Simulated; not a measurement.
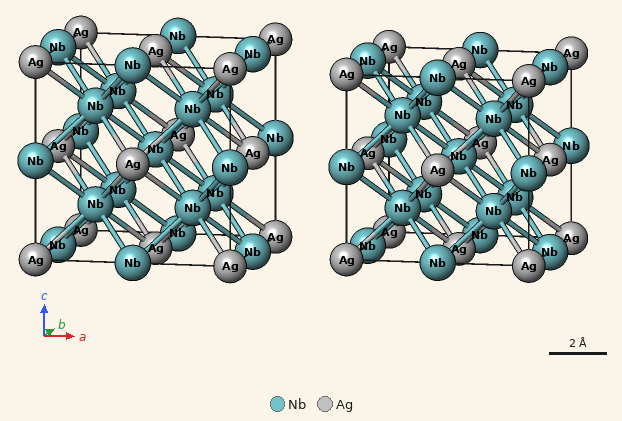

Two geometries of a crystal of Nb3Ag (a generated structure, set up in Fm-3m) (coarse preliminary run), drawn at one scale. One is the start of a relaxation, the other its converged end. The picture is a ball-and-stick view of the conventional cell (4 times the calculation's cell), seen slightly off an axis. Lengths and directions refer to the drawn axes.

Computed with DFT PBE, scalar-relativistic, plane waves, PAW. Set-up: plane-wave cutoff 420 eV; k-point mesh 4 × 4 × 4; occupations gaussian; smearing width 0.1 eV; no spin polarisation; cell and atoms relaxed; force threshold 0.04 eV/Å; at most 70 steps.

Which of the two is the end point?

The right one is the relaxed one. After 3 accepted moves (4 points after the start) the energy has fallen by 302 meV per atom. All forces vanish by symmetry, so only the cell relaxes. The pressure goes from −20.49 to −0.26 GPa. At 1 point the geometry stayed and the basis and grid were re-selected for the new cell (energy shift of 0.7 meV per atom at most each time). No atom moves by more than 0.005 Å relative to the cell. The volume changes by −17.7 %, with a = b = c 7.073 → 6.628 Å (−6.3 %). Some distances before and after: Ag–Nb 3.063 → 2.870 Å, Nb–Nb 3.063 → 2.870 Å. The space group stays Fm-3m (No. 225). Cost: 6.8 s on 1 thread of Arm Neoverse V2, with other jobs on the host, peak memory 0.35 GiB.
